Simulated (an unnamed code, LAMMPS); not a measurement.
# Amorphous SiO2 (96 atoms): geometry optimisation, part 4 of 4

How does amorphous SiO2 (96 atoms) relax, and what do bonds, charges and levels look like afterwards?

unnamed code; Kohn-Sham DFT, PBE, PAW (set soft_2), plane waves.

The cell: 32 Si and 64 O. The quench rate of 50 K/ps far exceeds what a furnace or splat quench reaches. The starting topology of bonds comes from the classical model. The Brillouin zone is sampled at Γ only, in a cell whose shortest periodic width is 12 Å.

So far. Step 4 (Relaxation): The relaxation changed the energy by -33.8 meV/atom, and atoms moved by 0.32 Å r.m.s., 1.1 Å at most.

## Step 7: Functional HSE06

HSE06 mixes in a quarter of exact exchange at short range, which counters self-interaction, at a higher cost.

This step: Kohn-Sham DFT, HSE06, PAW (set soft_2), plane waves (unnamed code).

input.yaml reads:

```yaml
crystal:
  lattice:
    - [11.8886, 0.0, 0.0]
    - [0.0, 11.8886, 0.0]
    - [0.0, 0.0, 11.8886]
  atoms:
    [... the 96 atom lines of step 6 ...]
kpoints:
  mp_grid: { grid: [1, 1, 1] }
hamiltonian:
  xc: hse06
scf:
  occupations: { method: fermi_dirac, width: 0.025 }
output:
  forces: true
  stress: true
  populations: true
  dos:
    method: { smearing: { sigma: 0.08 } }
    de: 0.05
    projected: { site_lists: { O: [O], Si: [Si] } }
  eigenvalues: true
```

Launch:

```
$ dft run input.yaml --threads 4 --pin off --max-ram 8192MiB --backend cpu --events-out ev --progress --plain --runs-dir out
```

Numbers of over 12 decimals in the logs are rounded to 6 here.

Log:

```text
Warning: output.stress: scf.convergence.dr2_threshold = 1e-7 eV (the SCF's general default) is looser than the 1.6e-9 eV advised for a printed stress (1e-10 eV for each atom of the cell: 96, of which 16 are counted). What an SCF threshold leaves in a stress goes as its square root, and in the free energy as the threshold itself, and one threshold admits the most on a small cell: [...]
Warning: output.stress: scf.exx.energy_threshold = 1e-6 eV is looser than the 1.6e-7 eV advised for a stress under a hybrid functional (1e-8 eV for each atom of the cell: 96, of which 16 are counted). Every SCF of the exchange loop can meet its threshold on dr2 while the loop round them stops early: [...]
[...]
Crystal: 96 atoms, lattice volume = 1680.321 Å³
Basis set: ecut = 420 eV, 32795 PW (Γ), exchange–correlation on 160×160×160 points (8 copies of the dense FFT grid, shifted against one another)
Bands: 352, of which v1, the nominal top of the filled ones, is band 256 counted from 1 (255 counted from 0)
Symmetry: 1 space group operations
[...]
k-points: 1
[...]
SCF iter   1: F=—  HF=-56763.205918 eV  |F-HF|=—  |Δ(HF+E_count)|=         —  Δρ=1.98e-3  dr2=8.15e-2  ethr=1.77e-3  ⟨swp⟩=13.0  Hψ=2169  notcnv=0
[...]
SCF iter   4: F=-56763.238688 eV  HF=-56763.238996 eV  |F-HF|=3.08e-4  |Δ(HF+E_count)|=   3.62e-3  Δρ=3.56e-4  dr2=1.90e-3  ethr=9.99e-7  ⟨swp⟩=7.0  Hψ=934  notcnv=0
SCF 1 stopped early in 4 iterations: F = -56763.238688 eV  dr2 = 1.90e-3
[...]
Exchange kernel: α = 0.2500, screened, ω = 0.2079 Å⁻¹, Wigner–Seitz truncation, v(0) = 976.2836 eV·Å³, q-mesh 1×1×1, nearest image of the exchange supercell L = 11.89 Å, pair-density grid 60×60×60, without the augmentation charges, whose exchange is taken in its separable form (sized by the pseudopotential files, [...]
Frozen-core exchange: fock
SCF iter   1: F=—  HF=-56772.573925 eV  |F-HF|=—  |Δ(HF+E_count)|=         —  Δρ=6.09e-3  dr2=5.19e-1  ethr=3.71e-6  ⟨swp⟩=14.0  Hψ=1914  notcnv=0
[...]
SCF iter   7: F=-56772.551412 eV  HF=-56772.551421 eV  |F-HF|=8.61e-6  |Δ(HF+E_count)|=   2.41e-4  Δρ=4.05e-5  dr2=4.00e-5  ethr=2.77e-9  ⟨swp⟩=6.0  Hψ=1597  notcnv=0  defer=2
SCF 2 stopped early in 7 iterations: F = -56772.551412 eV  dr2 = 4.00e-5
  Residual-converged pass: ⟨swp⟩=4.0  Hψ=906  notcnv=0  max |occ|·‖R‖ = 5.9e-6 eV (tolerance 6.7e-6 eV)  dr2=4.00e-5  dr2_onsite=1.84e-6  max |Δocc| = 0.0e0
[...]
hybrid outer 1: dexx = +1.894e-1 eV, tail = 1.90e-4 eV
[...]
Frozen-core exchange: fock
SCF iter   1: F=—  HF=-56772.549639 eV  |F-HF|=—  |Δ(HF+E_count)|=         —  Δρ=3.47e-5  dr2=1.39e-5  ethr=1.86e-7  ⟨swp⟩=17.0  Hψ=1179  notcnv=0
[...]
SCF iter   5: F=-56772.549637 eV  HF=-56772.549637 eV  |F-HF|=1.00e-9  |Δ(HF+E_count)|=   6.94e-9  Δρ=3.65e-7  dr2=3.03e-9  ethr=4.61e-12  ⟨swp⟩=8.0  Hψ=840  notcnv=0  defer=2
SCF 3 converged in 5 iterations: F = -56772.549637 eV  dr2 = 3.03e-9
[...]
hybrid outer 2: dexx = +1.811e-6 eV, tail = 2.79e-8 eV, Δε = 1.25e-3 eV (about 1.68e-5 eV left of the loop's levels), ΔF = 5.49e-3 eV/Å (tail 3.60e-4)
hybrid SCF converged: 2 outer / 12 inner (+4 warm-up), last move |dexx| = 1.81e-6 eV, tail = 2.79e-8 eV
Stability not checked: this state was not tested for a lower state beside it, because the functional holds exact exchange (a hybrid, or Hartree-Fock), whose exchange loop this test does not read (fock_operator; see scf.lower_state_search)
Free energy (F): -56772.549637 eV
Frozen-core exchange: fock
[...]
Internal energy: -56772.549637 eV  (E = F + TS)
E sigma→0 (E₀):  -56772.549637 eV
Fermi energy:    2.179161 eV
[...]
Σ components = -56772.549637   (vs F -56772.549637, Δ=0.00e0)
--- Forces (eV/Å), atoms counted from 1 ---
  atom   1  Si    -0.02125765     0.01614431    -0.05299202
  atom   2  Si     0.03929395    -0.04226192     0.02937490
  atom   3  Si     0.01411577     0.01391663     0.03445474
  atom   4  Si    -0.00974583    -0.01468225    -0.01436641
[...]
atom  96  O     -0.31608755    -0.09040313     0.08514409
  max |Σ_I F_I| component: 3.12e-4 eV/Å
--- Stress (GPa, compression-positive) ---
       -3.641463      -0.037584       0.454452
       -0.037589      -5.289003       1.268470
        0.454451       1.268471      -7.266088
  P = ⅓ Tr σ = -5.3989 GPa (-53.989 kbar)
--- Band table (eV) ---
[...]
--- Löwdin populations: 96 sites ---
  site symbol       q [e]
     0     Si      2.1335
     1     Si      2.1372
     2     Si      2.1585
[...]
95      O      6.8209
  spilling = 0.014088 (of n_electrons = 512.000000)
```

Run time: 11 min. Hardware: 4 threads of Arm Neoverse N1, shared host; peak memory 4.8 GiB; 44 min of CPU time.

The program notes that the exchange threshold is loose for the stress and the SCF threshold is loose for the stress.

Geometry and reference: those of the single point at the relaxed geometry.

Forces differ from those of the single point at the relaxed geometry by 206 meV/Å r.m.s.; the pressure by -3.9 GPa and the gap by +1.7 eV. It took 11 min and 16 cycles; the reference's time can't be set against it, since the two runs asked for unlike analyses.

Read from the output:

```
free energy                                      : -56772.5496 eV
free energy per atom                             : -591.3807 eV/atom
SCF cycles                                       : 16
pressure                                         : -5.399 GPa
r.m.s. force component                           : 0.2062 eV/Å
longest force                                    : 0.9702 eV/Å
Fermi energy                                     : 2.179 eV
gap (highest filled to lowest empty level) : 6.342 eV
spilling of the projection                       : 0.01409
```

Length of the force by element and coordination:

```csv
element,coordination,atoms,mean length of the force (eV/Å),spread,least,most
O,all,64,0.405,0.156,0.0878,0.970
O,1,1,0.970,0,0.970,0.970
O,2,63,0.396,0.140,0.0878,0.754
Si,all,32,0.0698,0.0312,0.0194,0.143
Si,3,1,0.127,0,0.127,0.127
Si,4,31,0.068,0.03,0.0194,0.143
```

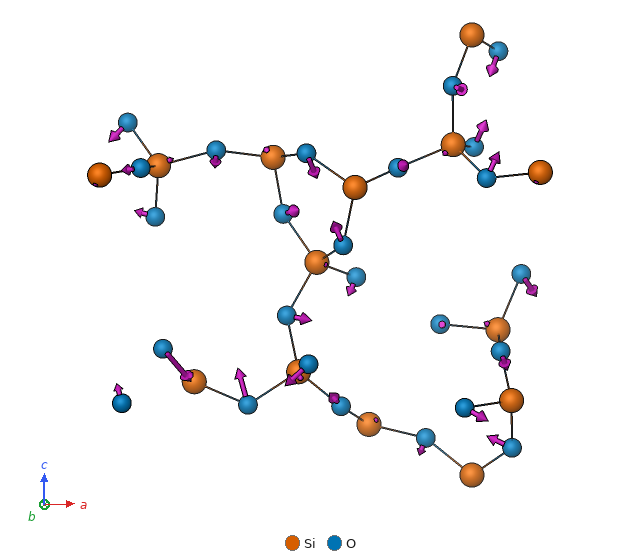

Forces as arrows; the longest in the cell is 0.970 eV/Å. Drawn is a slice 4 Å thick, seen along the normal of the ac plane. Bonds to atoms that aren't drawn are left out.

Löwdin charges by element and coordination (they lack the spilled electrons, 0.075 e an atom on average):

```
element  coordination  atoms  mean charge (e)  spread   least    most
      O           all     64           -0.813  0.0089  -0.836  -0.781
      O             1      1           -0.803       0  -0.803  -0.803
      O             2     63           -0.813  0.0089  -0.836  -0.781
     Si           all     32             1.85  0.0193    1.76    1.87
     Si             3      1             1.76       0    1.76    1.76
     Si             4     31             1.85  0.0105    1.84    1.87
```

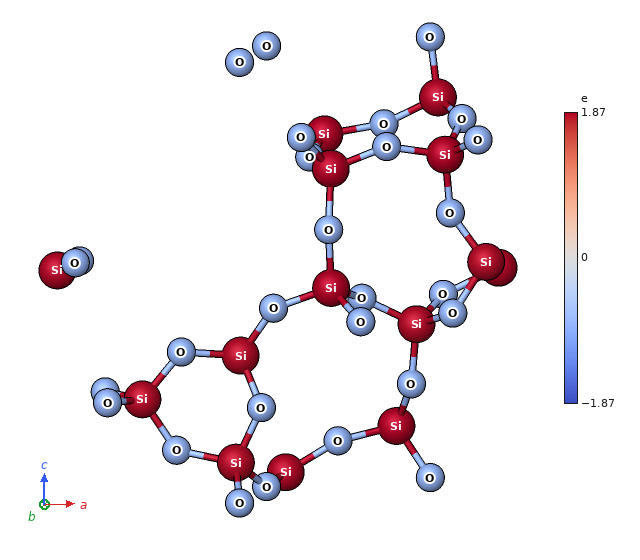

Atoms coloured by Löwdin charge. Drawn is a slice 5 Å thick, seen along the normal of the ac plane. Bonds to atoms that aren't drawn are left out.

Density of states as counts of states in windows of 1 eV (from the Fermi level), total and the larger projections:

```
from (eV)  to (eV)  total   O p  Si p
      -14      -13    3.5   2.3   0.1
      -13      -12   18.2  12.3   0.8
      -12      -11   14.0   9.7   1.1
      -11      -10   19.9  14.4   2.3
      -10       -9   37.4  28.7   7.4
       -9       -8   34.9  27.5   6.3
       -8       -7   24.6  19.5   2.7
       -7       -6   57.6  51.3   3.4
       -6       -5   82.9  77.7   2.5
       -5       -4   76.0  73.2   1.1
       -4       -3   14.9  14.4   0.3
       -3        3    0.0   0.0   0.0
        3        4    3.7   0.3   0.4
        4        5    6.8   0.7   2.4
```

Between -25 and -14 eV lie 128 more states.

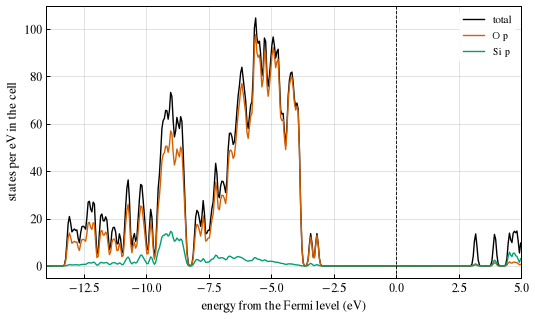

Total and projected density of states, with the broadening of the input.

The levels nearest the highest filled one (over half full), pooled over k-points and spins:

| level less the highest filled one (eV) | occupation |
| --- | --- |
| -0.759 | 2 |
| -0.745 | 2 |
| -0.723 | 2 |
| -0.682 | 2 |
| -0.248 | 2 |
| 0 | 2 |
| 6.34 | 0 |
| 7.11 | 0 |
| 7.70 | 0 |
| 7.87 | 0 |
| 8.01 | 0 |
| 8.23 | 0 |

## Step 8: Functional r2SCAN (500 eV)

The meta-GGA r2SCAN uses the kinetic energy density as well as the density and its gradient. Besides, the cutoff goes from 420 to 500 eV.

This step: Kohn-Sham DFT, r2SCAN, PAW (set soft_2), plane waves (unnamed code).

Edit input.yaml of step 7 so:

```diff
@@ -10,3 +10,3 @@
 hamiltonian:
-  xc: hse06
+  xc: r2scan
 scf:
```

Log:

```text
[...]
Crystal: 96 atoms, lattice volume = 1680.321 Å³
Basis set: ecut = 500 eV, 42691 PW (Γ), exchange–correlation on 360×360×360 points (64 copies of the dense FFT grid, shifted against one another)
Bands: 352, of which v1, the nominal top of the filled ones, is band 256 counted from 1 (255 counted from 0)
Symmetry: 1 space group operations
[...]
k-points: 1
[...]
SCF iter   1: F=—  HF=-56950.470105 eV  |F-HF|=—  |Δ(HF+E_count)|=         —  Δρ=6.55e-3  dr2=7.84e-1  dr2_τ=7.68e0  ethr=1.77e-3  ⟨swp⟩=7.0  Hψ=1739  notcnv=0  defer=66
[...]
SCF iter   8: F=—  HF=-56952.932483 eV  |F-HF|=—  |Δ(HF+E_count)|=   1.08e-6  Δρ=4.97e-6  dr2=3.73e-7  dr2_τ=2.90e-8  ethr=3.58e-10  ⟨swp⟩=2.0  Hψ=521  notcnv=0  defer=87
SCF iter   9: F=-56952.932482 eV  HF=-56952.932483 eV  |F-HF|=7.64e-9  |Δ(HF+E_count)|=   2.52e-9  Δρ=1.34e-6  dr2=2.93e-8  dr2_τ=1.73e-9  ethr=1.95e-11  ⟨swp⟩=15.0  Hψ=2144  notcnv=0
SCF 1 converged in 9 iterations: F = -56952.932482 eV  dr2 = 2.93e-8
[...]
SCF converged after 9 iterations
Free energy (F): -56952.932482 eV
[...]
Internal energy: -56952.932482 eV  (E = F + TS)
E sigma→0 (E₀):  -56952.932482 eV
Fermi energy:    2.497383 eV
[...]
Σ components = -56952.932482   (vs F -56952.932482, Δ=0.00e0)
--- Forces (eV/Å), atoms counted from 1 ---
  atom   1  Si    -0.03437638     0.01634025    -0.02794520
  atom   2  Si     0.03447527    -0.03699400     0.04507552
  atom   3  Si     0.04218420     0.00324213     0.04906011
  atom   4  Si    -0.02643516    -0.02124669    -0.00175408
[...]
atom  96  O     -0.26447717    -0.07295916     0.06588751
  max |Σ_I F_I| component: 4.05e-5 eV/Å
--- Stress (GPa, compression-positive) ---
       -3.469940      -0.037614       0.460191
       -0.037618      -5.175459       1.242413
        0.460192       1.242413      -7.093773
  P = ⅓ Tr σ = -5.2464 GPa (-52.464 kbar)
--- Band table (eV) ---
[...]
--- Löwdin populations: 96 sites ---
  site symbol       q [e]
     0     Si      2.1284
     1     Si      2.1328
     2     Si      2.1530
[...]
95      O      6.8253
  spilling = 0.013877 (of n_electrons = 512.000000)
```

It took 1.7 min on 4 threads; peak memory 4.3 GiB.

Geometry and reference: those of the single point at the relaxed geometry.

Forces differ from those of the single point at the relaxed geometry by 176 meV/Å r.m.s.; the pressure by -3.8 GPa and the gap by +0.67 eV. It took 1.7 min and 9 cycles; the reference's time can't be set against it, since the two runs asked for unlike analyses.

## Step 9: Functional PBEsol

PBEsol restores the gradient expansion of exchange for slowly varying densities and usually gives shorter bonds in solids than PBE.

This step: Kohn-Sham DFT, PBEsol, PAW (set soft_2), plane waves (unnamed code).

Edit input.yaml of step 8 so:

```diff
@@ -10,3 +10,3 @@
 hamiltonian:
-  xc: r2scan
+  xc: pbesol
 scf:
```

Log:

```text
[...]
Crystal: 96 atoms, lattice volume = 1680.321 Å³
Basis set: ecut = 420 eV, 32795 PW (Γ), exchange–correlation on 160×160×160 points (8 copies of the dense FFT grid, shifted against one another)
Bands: 352, of which v1, the nominal top of the filled ones, is band 256 counted from 1 (255 counted from 0)
Symmetry: 1 space group operations
[...]
k-points: 1
[...]
SCF iter   1: F=—  HF=-55884.167555 eV  |F-HF|=—  |Δ(HF+E_count)|=         —  Δρ=1.05e-2  dr2=1.46e0  ethr=1.77e-3  ⟨swp⟩=7.0  Hψ=1697  notcnv=0  defer=66
[...]
SCF iter   7: F=—  HF=-55883.772142 eV  |F-HF|=—  |Δ(HF+E_count)|=   5.07e-6  Δρ=9.26e-6  dr2=1.01e-6  ethr=2.99e-9  ⟨swp⟩=2.0  Hψ=486  notcnv=0  defer=91
SCF iter   8: F=-55883.772144 eV  HF=-55883.772144 eV  |F-HF|=5.66e-8  |Δ(HF+E_count)|=   1.30e-6  Δρ=2.39e-6  dr2=8.50e-8  ethr=1.95e-11  ⟨swp⟩=15.0  Hψ=2168  notcnv=0
SCF 1 converged in 8 iterations: F = -55883.772144 eV  dr2 = 8.50e-8
[...]
SCF converged after 8 iterations
Free energy (F): -55883.772144 eV
[...]
Internal energy: -55883.772144 eV  (E = F + TS)
E sigma→0 (E₀):  -55883.772144 eV
Fermi energy:    2.484501 eV
[...]
Σ components = -55883.772144   (vs F -55883.772144, Δ=0.00e0)
--- Forces (eV/Å), atoms counted from 1 ---
  atom   1  Si    -0.05781401     0.01739843     0.02633217
  atom   2  Si    -0.00038682    -0.01272584     0.03118440
  atom   3  Si    -0.02950638     0.02044102    -0.10603336
  atom   4  Si    -0.00181560    -0.02339615     0.01531558
[...]
atom  96  O     -0.10096803    -0.01981348     0.02978619
  max |Σ_I F_I| component: 8.84e-5 eV/Å
--- Stress (GPa, compression-positive) ---
       -1.721636      -0.055508       0.364328
       -0.055509      -3.298286       1.111626
        0.364328       1.111626      -5.091380
  P = ⅓ Tr σ = -3.3704 GPa (-33.704 kbar)
--- Band table (eV) ---
[...]
--- Löwdin populations: 96 sites ---
  site symbol       q [e]
     0     Si      2.2217
     1     Si      2.2261
     2     Si      2.2450
[...]
95      O      6.7766
  spilling = 0.014090 (of n_electrons = 512.000000)
```

It took 41 s on 4 threads; peak memory 1.9 GiB.

Geometry and reference: those of the single point at the relaxed geometry.

Forces differ from those of the single point at the relaxed geometry by 68 meV/Å r.m.s.; the pressure by -1.9 GPa.

## Step 10: The ladder side by side

Each row is set against the single point at the relaxed geometry (Kohn-Sham DFT, PBE, PAW (set soft_2), plane waves; r.m.s. force component 0.00698 eV/Å). Times are for 4 threads of Arm Neoverse N1, shared host. The reference's time includes grids, which some other runs skip.

| run | Δ force, r.m.s. (meV/Å) | Δ pressure (GPa) | Δ gap (eV) | cycles | time | host memory (GiB) |
| --- | --- | --- | --- | --- | --- | --- |
| reference | - | - | - | 8 | 40 s | 1.9 |
| functional HSE06 | 206 | -3.91 | 1.72 | 16 | 11 min | 4.8 |
| functional r2SCAN (500 eV) | 176 | -3.76 | 0.672 | 9 | 1.7 min | 4.3 |
| functional PBEsol | 68.2 | -1.88 | -8.0e-4 | 8 | 41 s | 1.9 |

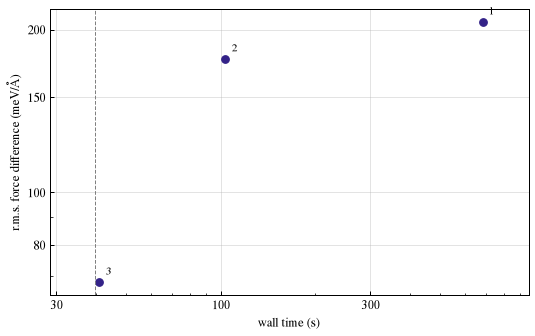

Force difference from the reference against wall time; the dashed line marks the reference's time. Points: 1 functional HSE06; 2 functional r2SCAN (500 eV); 3 functional PBEsol.

## Step 11: Summary of results

| Property | Result |
| --- | --- |
| energy change in the relaxation | -33.85 meV/atom |
| r.m.s. displacement | 0.324 Å |
| largest displacement | 1.084 Å |
| free energy per atom | -591.2833 eV/atom |
| pressure | -1.486 GPa |
| r.m.s. force component | 0.00698 eV/Å |
| gap (highest filled to lowest empty level) | 4.617 eV |
| wall time of the 6 DFT runs | 22 min |

What this shows: Relaxation lowers the energy by 33.8 meV/atom and moves atoms by 0.32 Å r.m.s.; the r.m.s. force component goes from 0.54 to 0.0070 eV/Å. By the final cutoffs 2 of 127 bonded pairs parted and 2 joined. First to last step the energy falls by 3.249 eV; the largest move, 1.08 Å, is that of O93, with 1 other atom within 2 % of it. The O-Si bonds go from 1.624 Å (spread 0.018) to 1.637 Å (spread 0.017). Counting bonds as in the table, 98 % of O atoms have 2 and 97 % of Si atoms have 4 bonded neighbours. 98 % of the oxygens bridge two formers (Si) and 2 % are non-bridging. Between filled and empty levels lie 4.62 eV (at Γ alone); a semilocal functional tends to put such gaps too low. In a disordered cell it changes from sample to sample, and tail or defect levels can set it.

Among the changes of functional, dispersion, potentials or spin set against this reference, functional HSE06 moves the forces most, by 206 meV/Å r.m.s. The gap changes by +1.72 eV with HSE06.

**Limits.** The network of bonds at the start is that of the classical potential that made the cell; in DFT 2 of its 127 bonded pairs passed out of the cutoffs and 2 came within them. The stress is far from hydrostatic: its diagonal is 0.1, -1.4, -3.2 GPa, compression counted positive.

Against the measurements quoted at the start:

```csv
quantity,measured,this cell,difference,method of the measurement
nearest Si–O distance,1.61 Å,1.64 Å,+1.7 %,"high-energy XRD, PDF Gaussian fit"
nearest Si–Si distance,3.08 Å,3.07 Å,-0.3 %,"diffraction, Gaussian radial peak fit"
nearest O–O distance,2.63 Å,2.67 Å,+1.5 %,"diffraction, Gaussian radial peak fit"
number of O about Si,4,3.97,-0.8 %,"high-energy XRD, PDF Gaussian fit"
Si–O–Si angle,148.3 °,142 °,-4.5 %,"x-ray and neutron diffraction, model fit"
```

The cell differs from the measured distances by up to 1.7 %, neighbour counts by up to 0.8 % and angles by up to 4.5 %. Distances of this cell are positions of the first main peak of g(r), or bond means where the peak is narrow; means over all bonds within a cutoff lie farther out for broad shells. The network comes from the model that made the cell; in DFT 2 of its 127 bonded pairs passed out of the cutoffs and 2 came within them. Our coordination numbers hang on a cutoff, and experiments count neighbours in their own ways.

[Logs are printed without paths, hosts, clocks, repeated set-up lines and the standing remarks that a program may print on its own settings, such as how far it seeks lower states.]

[Hosts, paths, dates, database ids (printed as entryN), source tags and the programs' standing remarks are cut or masked in the printed files.]
